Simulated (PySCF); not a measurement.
**SiO (charge +1, doublet): density, localisation and related maps**

```xyz
2

Si    0.0000    0.0000   -0.5562
O     0.0000    0.0000    0.9728
```

These are results of PBE0/6-311G(d,p), non-relativistic, at a bond length of 1.529 Å (PySCF 2.14.0), not measurements.

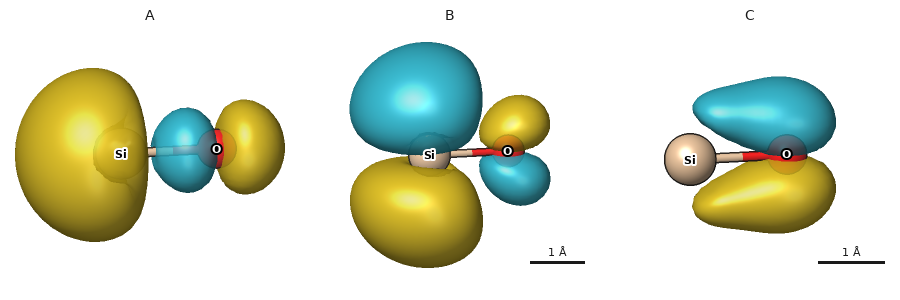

Figure 1. Three frontier α-spin orbitals, each drawn at the value that holds 80 % of its norm (yellow and cyan are the two phases), in no order; of a degenerate pair one member is drawn.

Name the orbitals and rank them from lowest to highest energy.

Orbital A: σ, occupied in this spin, −18.32 eV; mainly on Si (70 %).
Orbital C: π, occupied in this spin, −18.17 eV; mainly on O (85 %).
Orbital B: π, empty in this spin, −9.88 eV; mainly on Si (90 %).

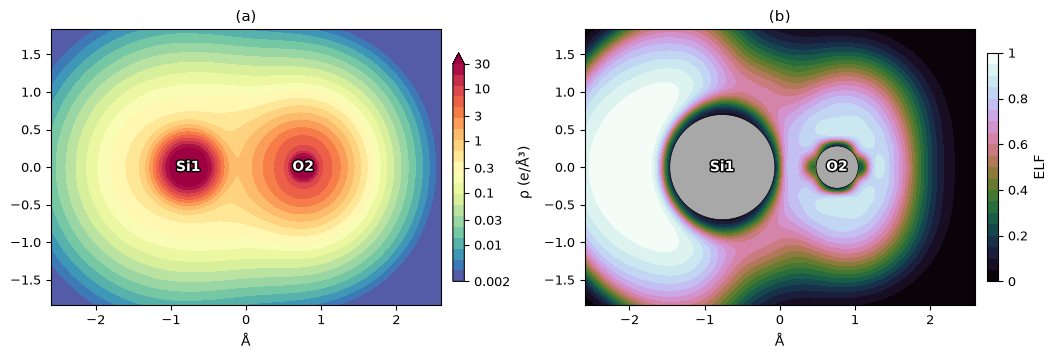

Figure 2. (a) total electron density; (b) ELF on a plane that holds the molecular axis. Grey discs cover the atomic cores in the ELF map.

Read the bonding off the picture.

The section cuts through Si and O sites.
Si–O (1.53 Å): ρ is about 1.3 e/Å³ halfway; the ELF peaks at about 0.80 in the valence shell of O, 0.6 Å from its nucleus, and is about 0.40 at the midpoint.
The ELF also peaks beside O2 and Si1, away from the bonds: non-bonding electrons, paired or unpaired.
